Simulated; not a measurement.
**Al3GaN4: lattice vibrations and screening**

The task, for Al3GaN4: relax the cell, tighten the relaxation for response calculations and get the zone-centre modes.

Method: DFT PBEsol, scalar-relativistic, plane waves, PAW.

## 1. Starting point

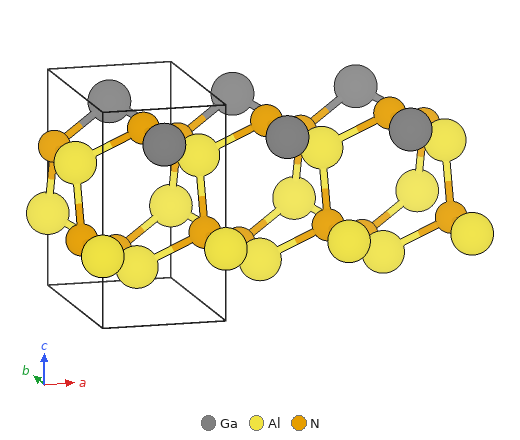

The starting structure, seen slightly off an axis (gallium grey, aluminium yellow, nitrogen amber). 3×1×1 cells are drawn. Atoms on the faces are drawn again on the opposite ones.

Structure file:

```cif
data_structure
_symmetry_space_group_name_H-M 'Pm'
_symmetry_Int_Tables_number 6
_cell_length_a 5.0143
_cell_length_b 3.1338
_cell_length_c 5.4279
_cell_angle_alpha 90.000
_cell_angle_beta 90.000
_cell_angle_gamma 90.000
_cell_volume 85.29
loop_
_atom_site_label
_atom_site_type_symbol
_atom_site_symmetry_multiplicity
_atom_site_Wyckoff_symbol
_atom_site_fract_x
_atom_site_fract_y
_atom_site_fract_z
_atom_site_occupancy
Ga1 Ga 1 b 0.00000 0.50000 0.83333 1
Al1 Al 1 a 0.00000 0.00000 0.33333 1
Al2 Al 1 b 0.50000 0.50000 0.16667 1
Al3 Al 1 a 0.50000 0.00000 0.66667 1
N1 N 1 b 0.38000 0.50000 0.83333 1
N2 N 1 a 0.38000 0.00000 0.33333 1
N3 N 1 b 0.88000 0.50000 0.16667 1
N4 N 1 a 0.88000 0.00000 0.66667 1
```

## 2. A first look at the start

Contents of input.yaml:

```yaml
crystal:
  lattice:
    - [1.56689061, 2.71393415, 0.0]
    - [0.0, 0.0, 5.01425129]
    - [4.70067183, -2.71393415, 0.0]
  atoms:
    - { symbol: Ga, position: [0.5, 0.0, 0.83333333] }
    - { symbol: Al, position: [0.0, 0.0, 0.33333333] }
    - { symbol: Al, position: [0.5, 0.5, 0.16666667] }
    - { symbol: Al, position: [1.0, 0.5, 0.66666667] }
    - { symbol: "N", position: [0.5, 0.38, 0.83333333] }
    - { symbol: "N", position: [0.0, 0.38, 0.33333333] }
    - { symbol: "N", position: [0.5, 0.88, 0.16666667] }
    - { symbol: "N", position: [1.0, 0.88, 0.66666667] }
basis:
  ecutwfc: 420
kpoints:
  mp_grid: { grid: [6, 4, 4] }
hamiltonian:
  xc: pbesol
scf:
  occupations: { method: gaussian, width: 0.1 }
output:
  forces: true
  stress: true
  eigenvalues: true
```

Command:

```
dft run input.yaml --threads 2 --pin off --max-ram 5120MiB --backend cpu --events-out ev --progress --plain --runs-dir out
```

Log (excerpt; [...] marks lines left out):

```text
Warning: RAYON_NUM_THREADS=2 ignored (pool sized by the plan → 2); use --threads N
[...]
Pseudopotentials: kind: paw
Pseudopotential: Ga, paw, valence charge 13, recommended cutoff 420 eV (normal), Ga.paw
Pseudopotential: Al, paw, valence charge 3, recommended cutoff 420 eV (normal), Al.paw
Pseudopotential: N, paw, valence charge 5, recommended cutoff 420 eV (normal), N.paw
Functional definition: PBEsol
[...]
Crystal: 8 atoms, lattice volume = 85.291 Å³
Basis set: ecut = 420 eV, 1681 PW (Γ), exchange–correlation on 48×72×80 points (8 copies of the dense FFT grid, shifted against one another)
Bands: 29, of which v1, the nominal top of the filled ones, is band 21 counted from 1 (20 counted from 0)
Symmetry: 2 space group operations
[...]
E sigma→0 (E₀):  -6840.616287 eV
Fermi energy:    9.520736 eV
[...]
--- Forces (eV/Å), atoms counted from 1 ---
  atom   1  Ga     0.01881680    -0.01086389    -0.00951736
  atom   2  Al    -0.03655703     0.02110621    -0.06689513
  atom   3  Al    -0.00646432     0.00373218    -0.12634413
  atom   4  Al     0.00965407    -0.00557378    -0.13792212
  atom   5  N     -0.00223714     0.00129161     1.06816387
  atom   6  N      0.00352222    -0.00203355     0.07293759
  atom   7  N      0.78897577    -0.45551537    -0.22585675
  atom   8  N     -0.77570979     0.44785626    -0.57460559
[...]
--- Stress (GPa, compression-positive) ---
       -0.101399       0.054764      -0.015858
        0.054764      -0.038163       0.009155
       -0.015868       0.009161       2.625833
  P = ⅓ Tr σ = 0.8288 GPa (8.288 kbar)
--- Band table (eV; the first three rows and the last of 40) ---
[... band rows left out ...]
[...]
```

It took 7.9 s on 2 threads of Intel Xeon at 2.50GHz (Skylake/Cascade Lake), shared host; peak memory 0.39 GiB.

The probe gives pressure 0.8 GPa, largest force 1.07 eV/Å, gap on this mesh 3.49 eV. Stress or forces are large, so a loose relaxation on a coarse mesh comes first.

## 3. Rough relaxation on the coarse mesh

Edit input.yaml of step 2 so:

```diff
@@ -26 +26,6 @@
   eigenvalues: true
+relax:
+  adjacent_minimum: "off"
+  f_tol: 0.05
+  max_steps: 80
+  cell: { stress_tol: 0.5 }
```

Command:

```
dft run input.yaml --threads 2 --pin off --max-ram 5120MiB --backend cpu --events-out ev --progress --plain --runs-dir out
```

Log:

```text
Warning: RAYON_NUM_THREADS=2 ignored (pool sized by the plan → 2); use --threads N
Engine: dft, x86_64-unknown-linux-gnu
Pseudopotentials: kind: paw
Pseudopotential: Ga, paw, valence charge 13, recommended cutoff 420 eV (normal), Ga.paw
Pseudopotential: Al, paw, valence charge 3, recommended cutoff 420 eV (normal), Al.paw
Pseudopotential: N, paw, valence charge 5, recommended cutoff 420 eV (normal), N.paw
Functional definition: PBEsol
  exchange = pbesol_x
  correlation = pbesol_c
Crystal: 8 atoms, lattice volume = 85.291 Å³
Basis set: ecut = 420 eV, 1681 PW (Γ), exchange–correlation on 48×72×80 points (8 copies of the dense FFT grid, shifted against one another)
Bands: 29, of which v1, the nominal top of the filled ones, is band 21 counted from 1 (20 counted from 0)
Symmetry: 2 space group operations
Space group: Pm (ITA 6), of the structure as read, at distance tolerance 4.4e-5 Å
k-points: 40 of 96 (time reversal used)
Non-local potential: Ga, projectors of the file, l = 0: 2, l = 1: 2, l = 2: 3, l = 3: 1
Non-local potential: Al, projectors of the file, l = 0: 2, l = 1: 2, l = 2: 1
Non-local potential: N, projectors of the file, l = 0: 2, l = 1: 2, l = 2: 1
PAW form: soft (Blöchl's): semilocal exchange-correlation on the pseudo side does not see the compensation charge
PAW frozen core: Ga, regenerated for the run's functional, and the local potential with it (the file was generated under x = pbe(κ = 0.804, μ = 0.2195149727645171), c = pbe(β = 0.06672455060314922))
PAW frozen core: Al, regenerated for the run's functional, and the local potential with it (the file was generated under x = pbe(κ = 0.804, μ = 0.2195149727645171), c = pbe(β = 0.06672455060314922))
PAW frozen core: N, regenerated for the run's functional, and the local potential with it (the file was generated under x = pbe(κ = 0.804, μ = 0.2195149727645171), c = pbe(β = 0.06672455060314922))
PAW one-centre angular grid: Ga, 590 points (default); XC on 64 Gauss nodes
PAW one-centre angular grid: Al, 110 points (default); XC on 64 Gauss nodes
PAW one-centre angular grid: N, 110 points (default); XC on 64 Gauss nodes
Initial density: superposition of atomic densities (neutral atoms: chi_scale 0, normalization atom), corrected by the library's trained network
Initial wavefunctions: pseudopotential atomic-orbital guess
Functional: x = pbesol(κ = 0.804, μ = 0.12345679012345678), c = pbesol(β = 0.046)
SCF iter   1: F=—  HF=-6840.647751 eV  |F-HF|=—  |Δ(HF+E_count)|=         —  Δρ=1.09e-2  dr2=1.06e-1  ethr=1.77e-3  ⟨swp⟩=6.3  Hψ=5608  notcnv=0
preconditioner: auto → Resta (q_TF=auto, 2.424 Å⁻¹)  ε∞=4.2  [insulator: Δε(μ)=3.396 eV  Ē_g=14.613 eV  σ=0.100 eV  W_gap=1.00  n_scr=20 (ndim 8)  ℏωp=26.1 eV  f_vac=0.000  D(μ)=0.00/eV (n_scr^D=0)  ε∞_Penn≈4.2]
SCF iter   2: F=—  HF=-6840.617092 eV  |F-HF|=—  |Δ(HF+E_count)|=   3.07e-2  Δρ=1.74e-3  dr2=2.84e-3  ethr=2.53e-4  ⟨swp⟩=2.4  Hψ=2096  notcnv=0  defer=102
SCF iter   3: F=—  HF=-6840.616620 eV  |F-HF|=—  |Δ(HF+E_count)|=   4.72e-4  Δρ=9.07e-4  dr2=7.62e-4  ethr=6.77e-6  ⟨swp⟩=1.9  Hψ=1384  notcnv=0  defer=102
SCF iter   4: F=—  HF=-6840.616472 eV  |F-HF|=—  |Δ(HF+E_count)|=   1.48e-4  Δρ=1.92e-4  dr2=3.02e-5  ethr=1.81e-6  ⟨swp⟩=2.2  Hψ=1625  notcnv=0  defer=102
SCF iter   5: F=—  HF=-6840.616288 eV  |F-HF|=—  |Δ(HF+E_count)|=   1.84e-4  Δρ=9.30e-5  dr2=6.66e-6  ethr=7.18e-8  ⟨swp⟩=2.0  Hψ=1860  notcnv=0  defer=102
SCF iter   6: F=—  HF=-6840.616287 eV  |F-HF|=—  |Δ(HF+E_count)|=   5.81e-7  Δρ=3.04e-5  dr2=1.03e-6  ethr=1.58e-8  ⟨swp⟩=2.1  Hψ=1802  notcnv=0  defer=102
SCF iter   7: F=-6840.616287 eV  HF=-6840.616287 eV  |F-HF|=1.35e-8  |Δ(HF+E_count)|=   1.69e-7  Δρ=8.01e-6  dr2=5.95e-8  ethr=2.38e-10  ⟨swp⟩=8.0  Hψ=5711  notcnv=0
SCF 1 converged in 7 iterations: F = -6840.616287 eV  dr2 = 5.95e-8
relax step   1: F+E_penalty+E_count = -6840.61628706 eV  Δ(F+E_penalty+E_count) = +0.000e0 eV  max|allowed force component| = 1.068e0 eV/Å  Δτ_max = 0.0000 Å  P = +0.829 GPa  Ω = 85.291 Å³  (7 SCF iters, dr2 threshold 1.00e-7 eV, accepted)
Crystal: 8 atoms, lattice volume = 85.490 Å³
Initial density: handed on by an earlier stage of this run
Initial wavefunctions: those handed on with the density
iter 1 solved again at ethr=2.16e-5 eV; its pass at ethr=3.10e-3 eV (dr2=9.08e-3 eV) is discarded
SCF iter   1: F=—  HF=-6840.674162 eV  |F-HF|=—  |Δ(HF+E_count)|=         —  Δρ=3.22e-3  dr2=9.51e-3  ethr=2.16e-5  ⟨swp⟩=1.3  Hψ=5217  notcnv=0
preconditioner: auto → Resta (q_TF=auto, 2.424 Å⁻¹)  ε∞=4.2  [insulator: Δε(μ)=3.490 eV  Ē_g=14.614 eV  σ=0.100 eV  W_gap=1.00  n_scr=20 (ndim 8)  ℏωp=26.0 eV  f_vac=0.000  D(μ)=0.00/eV (n_scr^D=0)  ε∞_Penn≈4.2]
SCF iter   2: F=—  HF=-6840.671551 eV  |F-HF|=—  |Δ(HF+E_count)|=   2.61e-3  Δρ=1.45e-3  dr2=1.83e-3  ethr=2.16e-5  ⟨swp⟩=2.6  Hψ=1621  notcnv=0
SCF iter   3: F=—  HF=-6840.670986 eV  |F-HF|=—  |Δ(HF+E_count)|=   5.64e-4  Δρ=4.12e-4  dr2=1.28e-4  ethr=4.36e-6  ⟨swp⟩=2.1  Hψ=1678  notcnv=0
SCF iter   4: F=—  HF=-6840.670789 eV  |F-HF|=—  |Δ(HF+E_count)|=   1.97e-4  Δρ=1.13e-4  dr2=1.35e-5  ethr=3.05e-7  ⟨swp⟩=2.0  Hψ=1979  notcnv=0
SCF iter   5: F=—  HF=-6840.670787 eV  |F-HF|=—  |Δ(HF+E_count)|=   2.03e-6  Δρ=5.73e-5  dr2=2.92e-6  ethr=3.22e-8  ⟨swp⟩=2.0  Hψ=1975  notcnv=0
SCF iter   6: F=-6840.670786 eV  HF=-6840.670786 eV  |F-HF|=8.60e-8  |Δ(HF+E_count)|=   1.29e-6  Δρ=1.56e-5  dr2=2.17e-7  ethr=1.90e-9  ⟨swp⟩=6.0  Hψ=5231  notcnv=0
SCF 2 converged in 6 iterations: F = -6840.670786 eV  dr2 = 2.17e-7
relax step   2: F+E_penalty+E_count = -6840.67078607 eV  Δ(F+E_penalty+E_count) = -5.450e-2 eV  max|allowed force component| = 4.700e-1 eV/Å  Δτ_max = 0.0256 Å  P = +0.163 GPa  Ω = 85.490 Å³  energy of the carried Pulay correction = -6.487e-4 eV  (6 SCF iters, dr2 threshold 8.00e-7 eV, accepted)
Crystal: 8 atoms, lattice volume = 85.509 Å³
iter 1 solved again at ethr=1.45e-5 eV; its pass at ethr=3.10e-3 eV (dr2=6.08e-3 eV) is discarded
SCF iter   1: F=—  HF=-6840.687482 eV  |F-HF|=—  |Δ(HF+E_count)|=         —  Δρ=2.20e-3  dr2=6.44e-3  ethr=1.45e-5  ⟨swp⟩=1.0  Hψ=5167  notcnv=0
preconditioner: auto → Resta (q_TF=auto, 2.423 Å⁻¹)  ε∞=4.2  [insulator: Δε(μ)=3.489 eV  Ē_g=14.612 eV  σ=0.100 eV  W_gap=1.00  n_scr=20 (ndim 8)  ℏωp=26.0 eV  f_vac=0.000  D(μ)=0.00/eV (n_scr^D=0)  ε∞_Penn≈4.2]
SCF iter   2: F=—  HF=-6840.685703 eV  |F-HF|=—  |Δ(HF+E_count)|=   1.78e-3  Δρ=1.01e-3  dr2=1.25e-3  ethr=1.45e-5  ⟨swp⟩=2.5  Hψ=1632  notcnv=0
SCF iter   3: F=—  HF=-6840.685318 eV  |F-HF|=—  |Δ(HF+E_count)|=   3.85e-4  Δρ=3.17e-4  dr2=7.25e-5  ethr=2.97e-6  ⟨swp⟩=2.1  Hψ=1784  notcnv=0
SCF iter   4: F=—  HF=-6840.685133 eV  |F-HF|=—  |Δ(HF+E_count)|=   1.85e-4  Δρ=9.08e-5  dr2=5.42e-6  ethr=1.73e-7  ⟨swp⟩=2.0  Hψ=1986  notcnv=0
SCF iter   5: F=—  HF=-6840.685132 eV  |F-HF|=—  |Δ(HF+E_count)|=   4.47e-7  Δρ=3.67e-5  dr2=1.00e-6  ethr=1.90e-9  ⟨swp⟩=6.3  Hψ=5292  notcnv=0
SCF iter   6: F=-6840.685132 eV  HF=-6840.685132 eV  |F-HF|=6.01e-10  |Δ(HF+E_count)|=   2.50e-7  Δρ=8.32e-6  dr2=4.98e-8  ethr=1.90e-9  ⟨swp⟩=5.0  Hψ=4549  notcnv=0
SCF 3 converged in 6 iterations: F = -6840.685132 eV  dr2 = 4.98e-8
relax step   3: F+E_penalty+E_count = -6840.68513205 eV  Δ(F+E_penalty+E_count) = -1.435e-2 eV  max|allowed force component| = 6.846e-2 eV/Å  Δτ_max = 0.0203 Å  P = +0.058 GPa  Ω = 85.509 Å³  energy of the carried Pulay correction = -7.096e-4 eV  (6 SCF iters, dr2 threshold 8.00e-7 eV, accepted)
Crystal: 8 atoms, lattice volume = 85.533 Å³
iter 1 solved again at ethr=1.70e-7 eV; its pass at ethr=3.10e-3 eV (dr2=7.16e-5 eV) is discarded
SCF iter   1: F=—  HF=-6840.685481 eV  |F-HF|=—  |Δ(HF+E_count)|=         —  Δρ=3.35e-4  dr2=7.52e-5  ethr=1.70e-7  ⟨swp⟩=2.6  Hψ=5234  notcnv=0
preconditioner: auto → Resta (q_TF=auto, 2.423 Å⁻¹)  ε∞=4.2  [insulator: Δε(μ)=3.481 eV  Ē_g=14.620 eV  σ=0.100 eV  W_gap=1.00  n_scr=20 (ndim 8)  ℏωp=26.0 eV  f_vac=0.000  D(μ)=0.00/eV (n_scr^D=0)  ε∞_Penn≈4.2]
SCF iter   2: F=—  HF=-6840.685303 eV  |F-HF|=—  |Δ(HF+E_count)|=   1.78e-4  Δρ=1.52e-4  dr2=1.54e-5  ethr=1.70e-7  ⟨swp⟩=2.7  Hψ=1916  notcnv=0
SCF iter   3: F=—  HF=-6840.685299 eV  |F-HF|=—  |Δ(HF+E_count)|=   4.22e-6  Δρ=4.61e-5  dr2=1.66e-6  ethr=3.66e-8  ⟨swp⟩=2.0  Hψ=1864  notcnv=0
SCF iter   4: F=-6840.685298 eV  HF=-6840.685298 eV  |F-HF|=4.16e-8  |Δ(HF+E_count)|=   2.61e-7  Δρ=1.34e-5  dr2=1.43e-7  ethr=6.97e-10  ⟨swp⟩=5.5  Hψ=4980  notcnv=0
SCF 4 converged in 4 iterations: F = -6840.685298 eV  dr2 = 1.43e-7
relax step   4: F+E_penalty+E_count = -6840.68529821 eV  Δ(F+E_penalty+E_count) = -1.662e-4 eV  max|allowed force component| = 2.534e-2 eV/Å  Δτ_max = 0.0025 Å  P = -0.004 GPa  Ω = 85.533 Å³  energy of the carried Pulay correction = -7.862e-4 eV  (4 SCF iters, dr2 threshold 2.93e-7 eV, accepted)
Initial wavefunctions: pseudopotential atomic-orbital guess (no wavefunctions were taken with the density)
iter 1 solved again at ethr=4.97e-8 eV; its pass at ethr=3.10e-3 eV (dr2=2.09e-5 eV) is discarded
SCF iter   1: F=—  HF=-6840.686322 eV  |F-HF|=—  |Δ(HF+E_count)|=         —  Δρ=9.31e-5  dr2=4.04e-7  ethr=4.97e-8  ⟨swp⟩=3.0  Hψ=8784  notcnv=0
preconditioner: auto → Resta (q_TF=auto, 2.423 Å⁻¹)  ε∞=4.2  [insulator: Δε(μ)=3.481 eV  Ē_g=14.621 eV  σ=0.100 eV  W_gap=1.00  n_scr=20 (ndim 8)  ℏωp=26.0 eV  f_vac=0.000  D(μ)=0.00/eV (n_scr^D=0)  ε∞_Penn≈4.2]
SCF iter   2: F=—  HF=-6840.686175 eV  |F-HF|=—  |Δ(HF+E_count)|=   1.47e-4  Δρ=4.71e-5  dr2=1.18e-7  ethr=9.63e-10  ⟨swp⟩=2.0  Hψ=1991  notcnv=0
SCF iter   3: F=—  HF=-6840.686179 eV  |F-HF|=—  |Δ(HF+E_count)|=   3.89e-6  Δρ=7.12e-6  dr2=1.81e-8  ethr=2.81e-10  ⟨swp⟩=2.1  Hψ=1645  notcnv=0
SCF iter   4: F=-6840.686179 eV  HF=-6840.686179 eV  |F-HF|=2.24e-9  |Δ(HF+E_count)|=   3.75e-8  Δρ=1.56e-6  dr2=9.63e-10  ethr=1.90e-11  ⟨swp⟩=5.6  Hψ=4284  notcnv=0
SCF 5 converged in 4 iterations: F = -6840.686179 eV  dr2 = 9.63e-10
relax step   5: F+E_penalty+E_count = -6840.68617870 eV  Δ(F+E_penalty+E_count) = -8.805e-4 eV  max|allowed force component| = 2.585e-2 eV/Å  Δτ_max = 0.0000 Å  P = +0.012 GPa  Ω = 85.533 Å³  stress off target by 1.09e-1 GPa  SCF on the basis re-selected at this cell (its energy is not comparable with the rows above)  (4 SCF iters)
basis re-selected at this cell: Δ(F+E_penalty+E_count) = -8.805e-4 eV, ΔP = +0.016 GPa vs the last step (what re-selecting the basis moved, of the pressure what is left beyond the Pulay correction that the steps carried, after the strain that the cell walked since its last selection, with what the two solves' SCF thresholds leave and, on support functions, any second-order correction that the steps lacked; it is no measure of the basis error at this ecutwfc). This SCF's stress stands 1.09e-1 GPa from its target on what of the cell is left free (relax.cell.stress_tol is 5.00e-1 GPa) and its largest allowed force component is 2.58e-2 eV/Å (relax.f_tol is 5.00e-2 eV/Å): within both
SCF converged after 4 iterations
Free energy (F): -6840.686179 eV
Harris-Foulkes:  -6840.686179 eV  (|F-HF|=2.24e-9)
Internal energy: -6840.686179 eV  (E = F + TS)
E sigma→0 (E₀):  -6840.686179 eV
Fermi energy:    9.408821 eV
--- Per-component energies (eV) ---
  E_band       = 22.514612
  E_kinetic    = 722.866840
  E_local      = -3167.618732  (includes V_loc(G=0)·N_el)
  E_nonlocal   = 642.548091
  E_hartree    = 1394.083159
  E_xc         = -429.729341
  E_vxc        = -456.231563  (∫ρ·V_xc dr)
  E_paw        = -3809.318678  (= ΣΔE_a)
  E_vpaw       = -507.216023  (= ΣTr[D̂ρ^β])
  E_aug_tail   = 0.000298  (compensation charges beyond the density's cutoff)
  E_ewald      = -2194.550606
  E_core_change = 1.032790  (= ΣΔE_core)
  E_smearing   = -0.000000  (= −TS)
  E_closure    = -0.000000  (closes the sum)
  Σ components = -6840.686179   (vs F -6840.686179, Δ=0.00e0)
--- Forces (eV/Å), atoms counted from 1 ---
  atom   1  Ga    -0.00172161     0.00099397    -0.02584345
  atom   2  Al    -0.00255266     0.00147378    -0.00349313
  atom   3  Al    -0.00330501     0.00190815    -0.01485301
  atom   4  Al     0.00433977    -0.00250557    -0.01681766
  atom   5  N      0.00004754    -0.00002745     0.02136954
  atom   6  N     -0.00174959     0.00101012     0.00714129
  atom   7  N     -0.00046302     0.00026732     0.01481481
  atom   8  N      0.00540652    -0.00312146     0.01770403
  max |Σ_I F_I| component: 2.24e-5 eV/Å
--- Stress (GPa, compression-positive) ---
       -0.033067      -0.005954      -0.002802
       -0.005954      -0.039942       0.001618
       -0.002811       0.001623       0.109300
  P = ⅓ Tr σ = 0.0121 GPa (0.121 kbar)
--- Band table (eV; the first three rows and the last of 40) ---
  k-point 0: bands = ["-7.6576", "-6.3137", "-6.2679", "-5.3175", "-5.2142", "-5.1259", "-5.0428", "-4.3701", "-4.0361", "1.3311", "1.9961", "3.2853", "4.1179", "5.4432", "5.7687", "6.7527", "6.7878", "6.9315", "7.5849", "7.6620", "7.6683", "11.1490", "13.0969", "13.5331", "13.6381", "15.2431", "17.5200", "17.8886", "18.1401"]
  k-point 1: bands = ["-7.4750", "-6.4970", "-6.2025", "-5.5126", "-5.2145", "-5.1280", "-5.0429", "-4.4326", "-3.9968", "1.5853", "2.5345", "3.3394", "3.8628", "5.6002", "5.8871", "6.4075", "6.5258", "6.6984", "7.0017", "7.5673", "7.5882", "12.0239", "13.4315", "13.9095", "14.3081", "15.2244", "17.0353", "17.3739", "17.7862"]
  k-point 2: bands = ["-7.0766", "-6.8971", "-6.1680", "-5.6653", "-5.2147", "-5.1325", "-5.0430", "-4.4129", "-4.0455", "2.1393", "2.4515", "3.8931", "4.2290", "4.9618", "5.3812", "5.9526", "6.1000", "7.1003", "7.1240", "7.2651", "7.4668", "13.1499", "13.4243", "14.6056", "15.0100", "15.4330", "15.7680", "16.7940", "17.5639"]
  k-point 39: bands = ["-6.4590", "-5.9998", "-5.8171", "-5.2223", "-5.1207", "-5.0783", "-4.5589", "-4.3952", "-3.8606", "1.2150", "1.9452", "2.0018", "2.1552", "6.0438", "6.0476", "6.0702", "6.0761", "6.1518", "6.2385", "6.2626", "6.4777", "12.3306", "12.7459", "12.7890", "12.8232", "15.4350", "16.5789", "16.6156", "17.1172"]
--- Relaxed structure (4 steps of the walk, 4 accepted, 1 SCFs on fresh bases) ---
  F+E_penalty+E_count = -6840.68617870 eV   max|allowed force component| = 2.585e-2 eV/Å   (the final SCF, on the basis selected at the relaxed cell)
  cell:  # Å, volume = 85.5326 Å³
    - [1.5651986396239497, 2.71100356776637, -1.463672932855431e-18]
    - [-0.0013199572093792354, 0.000762077650153886, 5.043352717423861]
    - [4.691842410303552, -2.708836478584059, -0.0016498802617127648]
  atoms:
    - { symbol: Ga, position: [0.5, 0.001320592527187406, 0.8337874399377903] }
    - { symbol: Al, position: [-2.775554578650137e-17, 0.0001477123636720401, 0.33266911331922416] }
    - { symbol: Al, position: [0.5000000000000001, 0.4994490860150402, 0.16836512943298024] }
    - { symbol: Al, position: [1.0, 0.4996733858581499, 0.6651533612424102] }
    - { symbol: N, position: [0.5, 0.38914408458097405, 0.8336653285954356] }
    - { symbol: N, position: [5.580098235152558e-17, 0.37791214784140853, 0.33285471727056903] }
    - { symbol: N, position: [0.5, 0.8771329603939586, 0.1737030005970381] }
    - { symbol: N, position: [1.0, 0.8752200304196088, 0.6598019096045528] }
```

It took 45 s on 2 threads of Intel Xeon at 2.50GHz (Skylake/Cascade Lake), shared host; peak memory 0.42 GiB.

Relaxation path:

| step | E - E(step 1) (eV/cell) | largest force component (eV/Å) | pressure (GPa) | volume (Å³) |
| --- | --- | --- | --- | --- |
| 1 | 0.0000 | 1.0682 | 0.83 | 85.29 |
| 2 | -0.0545 | 0.4700 | 0.16 | 85.49 |
| 3 | -0.0688 | 0.0685 | 0.06 | 85.51 |
| 4 | -0.0690 | 0.0253 | 0.00 | 85.53 |
| 5 | -0.0699 | 0.0258 | 0.01 | 85.53 |

Step 1 is the start. Step 5 repeats the geometry before it on a plane-wave basis chosen anew for that cell, so its energy need not be comparable with the rows above.

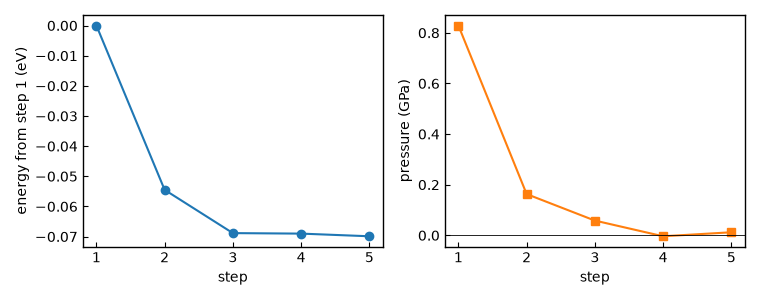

Energy and pressure along the relaxation.

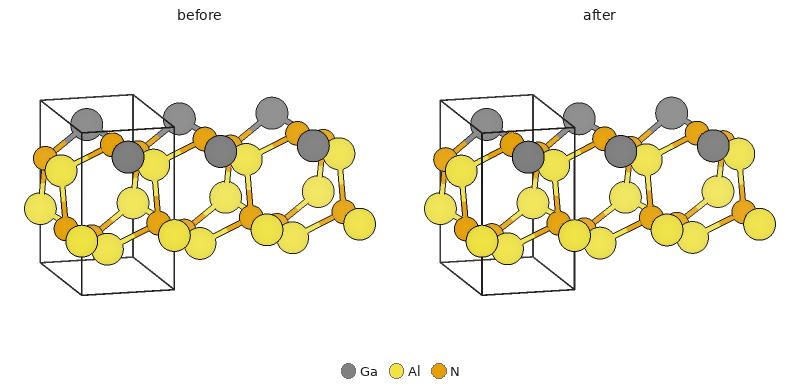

Before and after, at one scale. The change is too small to see at this scale.

|  | before | after | change |
| --- | --- | --- | --- |
| a (Å) | 3.134 | 3.130 | -0.1 % |
| b (Å) | 5.014 | 5.043 | +0.6 % |
| c (Å) | 5.428 | 5.418 | -0.2 % |
| α (°) | 90.00 | 90.03 | 0.0 % |
| volume (Å³/atom) | 10.66 | 10.69 | +0.3 % |
| shortest distance (Å) | 1.905 | 1.881 | -1.3 % |
| space group (0.01 Å) | Pm | Pm | same |

Forces and stress were held to the start's 2 operations: a distortion of lower symmetry was not tested.

[end of part 1 of 4]
